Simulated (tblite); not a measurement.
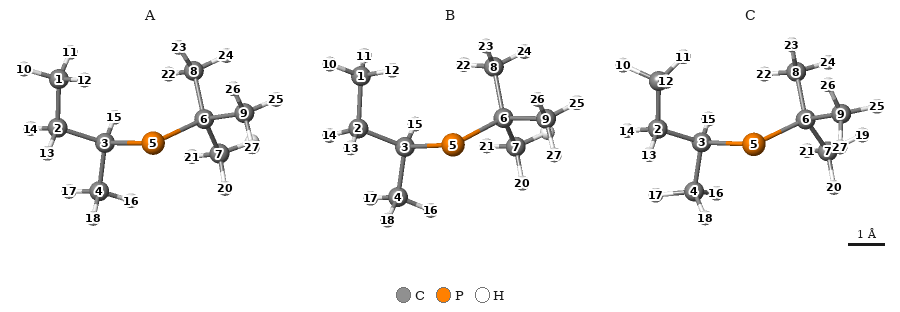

3 geometries from one relaxation of C8H18P (charge −1), in shuffled order. The picture is a ball-and-stick view, seen from a free direction.

Computed with GFN2-xTB geometry optimisation, gas phase in tblite 0.8.0. 

**Put them in the order of the run, from the start to the converged end.**

C, A, B. They are steps 0, 44, 148, at +108.0 kJ/mol, +5.94 kJ/mol relative to the last. The atom that moves furthest after the best rigid fit is H12 (1.20 Å). By element the largest moves are H 1.20 Å, C 0.45 Å, P 0.38 Å. Some distances before and after: P5–C6 1.795 → 1.911 Å, C3–P5 1.790 → 1.902 Å, C2–C3 1.489 → 1.531 Å, C4–H16 1.125 → 1.087 Å. Among the angles between lasting bonds that change: C3–P5–C6 115.3° → 100.3°, C2–C1–H12 114.2° → 107.5°, C2–C3–P5 115.2° → 110.2°. Groups turn about C1–C2 by about 45°, C3–C4 by about 25°, P5–C6 by about 20°. The energy falls by 108.0 kJ/mol in 148 geometry steps.
